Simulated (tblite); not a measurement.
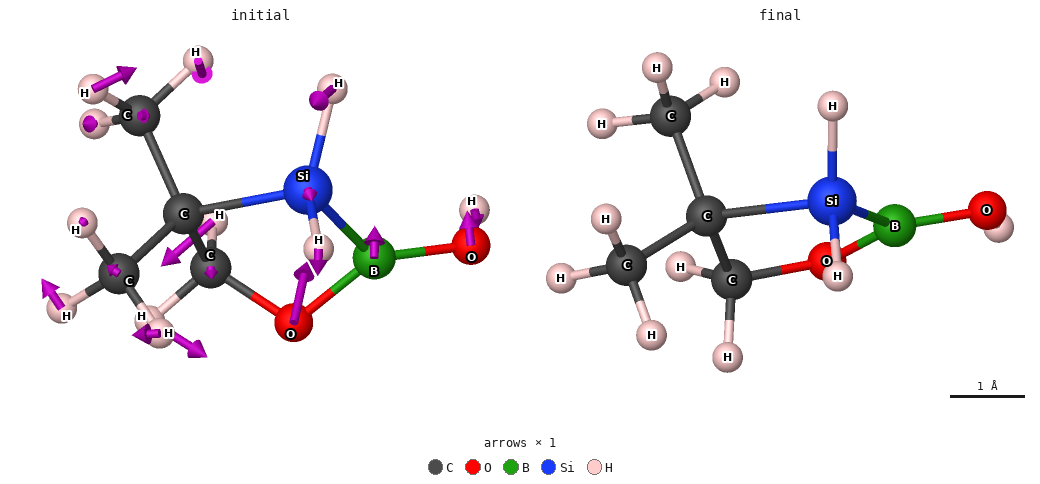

The structure of C$_{4}$H$_{11}$BO$_{2}$Si before (left) and after (right) a relaxation, at one scale. The purple arrows give the displacements, at their true length.

Style: ball-and-stick. Shown at a tilt.

These are results of GFN2-xTB geometry optimisation, gas phase in tblite 0.8.0, not measurements. 

Summarise the run.

Answer. The largest moves after the best rigid fit, 1.06 Å, are those of O and H atoms. Largest moves by element: O 1.06 Å, H 1.06 Å, B 0.46 Å, Si 0.22 Å, C 0.21 Å. Some distances before and after: B–O 1.461 → 1.363 Å, B–O 1.440 → 1.347 Å, H–Si 1.426 → 1.468 Å, C–Si 1.896 → 1.939 Å. Bond angles that change, for instance: O–B–O 131.5° → 119.3°, O–B–Si 97.6° → 109.4°, B–Si–H 108.0° → 119.4°. Groups turn about C–O by about 80°, B–O by about 75°, C–C by about 60°. After 114 geometry steps the energy has fallen by 1.999 eV. The run took 1.4 s on 1 thread of Arm Neoverse N1 (shared host).
